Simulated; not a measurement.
# Palladium, hcp: r²SCAN0 after r²SCAN

How do the levels and moments change when part of the exchange is made exact, and what does it cost? The geometry was relaxed under r²SCAN beforehand and is kept. Exact exchange is dear, so the k-mesh is coarse, and r²SCAN is run on the same mesh for comparison.

Method: DFT, plane waves (500 eV) with PBE-made PAW files, scalar-relativistic; functionals as named at each step.

## 1. Starting point

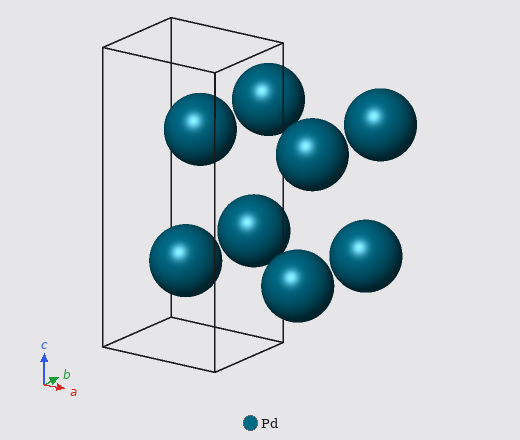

The structure, seen slightly off an axis (palladium blue). 2×2×1 cells are drawn. Any atoms on the faces are drawn again on the opposite ones.

As a file:

```cif
data_structure
_symmetry_space_group_name_H-M 'P 1'
_symmetry_Int_Tables_number 1
_cell_length_a 2.7485
_cell_length_b 2.7485
_cell_length_c 4.5975
_cell_angle_alpha 90.000
_cell_angle_beta 90.000
_cell_angle_gamma 120.000
_cell_volume 30.08
loop_
_atom_site_label
_atom_site_type_symbol
_atom_site_fract_x
_atom_site_fract_y
_atom_site_fract_z
_atom_site_occupancy
Pd1 Pd 0.33333 0.66667 0.25000 1
Pd2 Pd 0.66667 0.33333 0.75000 1
```

Starting moments (μB): +0.44 ×2.

## 2. r²SCAN on the coarse mesh

The run with r²SCAN.

The input, input.yaml:

```yaml
crystal:
  lattice:
    - [2.748542407, 0.0, 0.0]
    - [-1.3742712035, 2.3803075478, 0.0]
    - [0.0, 0.0, 4.5975229949]
  atoms:
    - { symbol: Pd, position: [0.3333333333, 0.6666666667, 0.25], spin: 0.44 }
    - { symbol: Pd, position: [0.6666666667, 0.3333333333, 0.75], spin: 0.44 }
hamiltonian:
  xc: r2scan
  pseudopotentials:
    kind: paw
    paw:
      Pd: "pseudopotentials/Pd.paw"
basis:
  ecutwfc: 500
  fft_grid_basis: typed
kpoints:
  mp_grid: { grid: [7, 7, 4], shift: [0, 0, 0] }
magnetization:
  spin_polarized: true
scf:
  occupations: { method: fermi_dirac, width: 0.1 }
```

Run with:

```
> dft run input.yaml --threads 4 --pin off --max-ram 8192MiB --backend cpu --events-out ev --progress --plain --runs-dir out
```

Standard output (excerpt; [...] marks lines left out):

```text
Warning: RAYON_NUM_THREADS=4 ignored (pool sized by the plan → 4); use --threads N
[...]
Pseudopotentials: kind: paw
Pseudopotential: Pd, paw, valence charge 18, recommended cutoff 500 eV (meta_gga), <dir>
Functional definition: r2SCAN
[...]
Crystal: 2 atoms, lattice volume = 30.079 Å³
Basis set: ecut = 500 eV, 749 PW (Γ), exchange–correlation on 96×96×144 points (64 copies of the dense FFT grid, shifted against one another)
Bands: 23, of which v1, the nominal top of the filled ones, is band 18 counted from 1 (17 counted from 0)
Symmetry: 24 space group operations
Space group: P63/mmc (ITA 194), of the structure as read, at distance tolerance 3.1e-5 Å
Magnetic group: BNS 194.263 (UNI 1493), of the structure as read, at distance tolerance 3.1e-5 Å
k-points: 24 of 196
[...]
Starting moments: Σ|m| = 0.88 μB on 2 of 2 sites
[...]
SCF iter   1: F=—  HF=-13972.644978 eV  |F-HF|=—  |Δ(HF+E_count)|=         —  Δρ=6.52e-2 (↑6.52e-2 ↓6.24e-2)  dr2=4.95e0  dr2_τ=2.33e-2  dr2_m=7.61e-3  M=0.774 μB ∫|m|=0.795 μB  β_m=0.30  ethr=3.10e-3  ⟨swp⟩=5.0  Hψ=4465  notcnv=0
[...]
spin=Collinear: Kerker preconditioning applied to the charge; magnetization (m = ρ↑ − ρ↓) channel mixes plain (no charge-response kernel on spin).
[...]
spin-set hold released at iteration 2 (site moments show no strong build): the magnetisation degrees of freedom join the quasi-Newton model from the next iteration; the mixer history was kept
[...]
SCF iter  14: F=-13971.509575 eV  HF=-13971.509575 eV  |F-HF|=4.85e-8  |Δ(HF+E_count)|=   6.11e-8  Δρ=3.77e-6 (↑3.77e-6 ↓3.49e-6)  dr2=6.00e-9  dr2_τ=2.77e-10  dr2_m=2.33e-10  M=0.689 μB ∫|m|=0.776 μB  ethr=1.89e-10  ⟨swp⟩=2.0  Hψ=2188  notcnv=0
[...]
this state was not tested for a lower state beside it, because the mixer in use, unlike msr1, does not test its closes by its own steps (another_mixer; see scf.mixing.algorithm and scf.lower_state_search)
SCF converged after 14 iterations
Magnetization: 0.6893 μB (18.3446 up, 17.6554 down)
Absolute magnetization: 0.7760 μB (∫|ρ↑−ρ↓|, with the PAW one-centre terms)
Spin contamination: 0.0040 ħ² per cell (⟨S²⟩ above its minimum at these occupations)
Per-site moments (μB) at R_I (Å): [(0.3646433326546486, 1.1337737428777768), (0.36464333265464843, 1.1337737428777768)]
Free energy (F): -13971.509575 eV
[...]
E sigma→0 (E₀):  -13971.460552 eV
Entropy (-TS):   -0.098046 eV (-49.023 meV/atom)
Fermi energy:    19.198772 eV
[...]
```

It took 1.2 s on 4 threads of Intel Xeon Platinum 8559C (Emerald Rapids), shared host; peak memory 0.41 GiB.

## 3. r²SCAN0, coarse mesh

The run with r²SCAN0.

Changes to input.yaml since step 2:

```diff
@@ -9,3 +9,3 @@
 hamiltonian:
-  xc: r2scan
+  xc: r2scan0
   pseudopotentials:
@@ -23 +23,6 @@
   occupations: { method: fermi_dirac, width: 0.1 }
+output:
+  write_density: true
+  write_potential: true
+  elf: true
+  volumetric_format: npy
```

Run with:

```
> dft run input.yaml --threads 4 --pin off --max-ram 8192MiB --backend cpu --events-out ev --progress --plain --runs-dir out
```

Standard output (excerpt; [...] marks lines left out):

```text
Warning: RAYON_NUM_THREADS=4 ignored (pool sized by the plan → 4); use --threads N
[...]
[... 2 set-up lines as earlier in the session ...]
Functional definition: r2SCAN0
[...]
Crystal: 2 atoms, lattice volume = 30.079 Å³
Basis set: ecut = 500 eV, 749 PW (Γ), exchange–correlation on 96×96×144 points (64 copies of the dense FFT grid, shifted against one another)
Bands: 23, of which v1, the nominal top of the filled ones, is band 18 counted from 1 (17 counted from 0)
[... 2 set-up lines as earlier in the session ...]
Magnetic group: BNS 194.263 (UNI 1493), of the structure as read, at distance tolerance 3.1e-5 Å
k-points: 24 of 196
[...]
Starting moments: Σ|m| = 0.88 μB on 2 of 2 sites
[...]
hybrid SCF converged: 4 outer / 19 inner (+15 warm-up), last move |dexx| = 2.02e-7 eV, tail = 2.79e-7 eV
Magnetization: 0.7604 μB (18.3802 up, 17.6198 down)
Absolute magnetization: 1.0288 μB (∫|ρ↑−ρ↓|, with the PAW one-centre terms)
Spin contamination: 0.0236 ħ² per cell (⟨S²⟩ above its minimum at these occupations)
Per-site moments (μB) at R_I (Å): [(0.437764900153685, 1.1337737428777768), (0.4377649001536851, 1.1337737428777768)]
Free energy (F): -13969.002550 eV
Frozen-core exchange: fock
[...]
E sigma→0 (E₀):  -13968.992597 eV
Entropy (-TS):   -0.019907 eV (-9.953 meV/atom)
Fermi energy:    18.917153 eV
[...]
--- Band table (eV; the first three rows and the last of 48) ---
[... band rows left out ...]
[...]
  guard bands above this table: 2 of the run's 23 bands, where the rule asks 3: the bands that hold charge and the lowest empty level above them stay in the table. The solve was not asked for them (output.publish_guard_bands: true or output.eigenvalues: true publishes all)
```

It took 13 s on 4 threads of Intel Xeon Platinum 8559C (Emerald Rapids), shared host; peak memory 1.1 GiB.

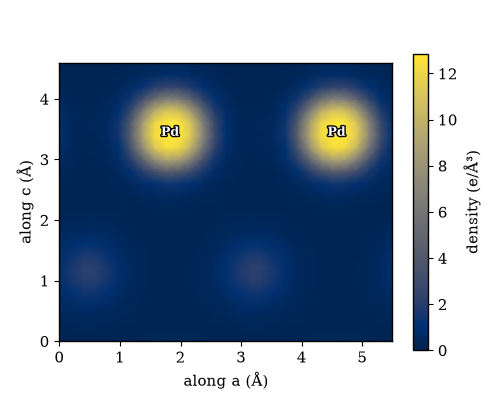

Density in the ac plane at y = 0.333 (fractional), which holds Pd. Only atoms in the plane are labelled. It is the smooth density of the valence electrons, not physical close to the nuclei.

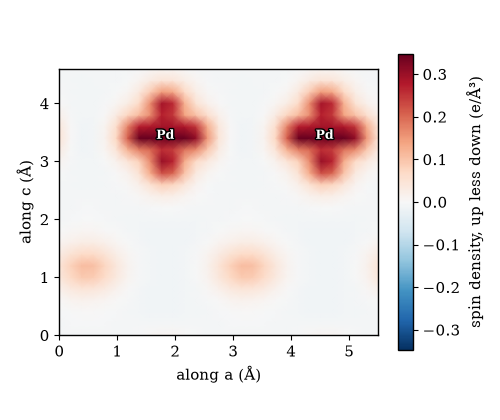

Spin density in the ac plane at y = 0.333 (fractional), which holds Pd.

## 4. Side by side

```
functional               gap on the mesh  Fermi energy (eV)                         magnetic state  SCF cycles  exchange loops  CPU time
    r²SCAN  none (levels filled in part)             19.199  ferromagnetic, up to 0.36 μB per atom          14               -     3.6 s
   r²SCAN0  none (levels filled in part)             18.917  ferromagnetic, up to 0.44 μB per atom          34               4      43 s
```

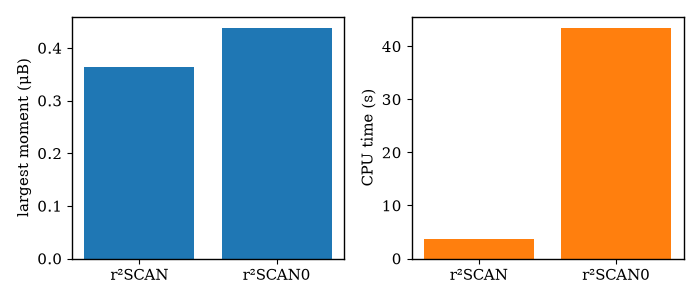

Largest moment and CPU time by functional.

## 5. What came out

```
                             quantity                                  value
                          r²SCAN: gap           none (levels filled in part)
               r²SCAN: magnetic state  ferromagnetic, up to 0.36 μB per atom
                         r²SCAN0: gap           none (levels filled in part)
              r²SCAN0: magnetic state  ferromagnetic, up to 0.44 μB per atom
  r²SCAN0: SCF cycles, exchange loops                                  34, 4
r²SCAN0: CPU time over that of r²SCAN                                     12
```

In words: Both r²SCAN and r²SCAN0 leave levels filled in part. Moments change from 0.36 μB to 0.44 μB at most. The hybrid took 12 times as much CPU time as r²SCAN on the same settings. The exchange operator of r²SCAN0 was renewed in 4 outer loops. The total energies in the logs cannot be compared from one functional to another.
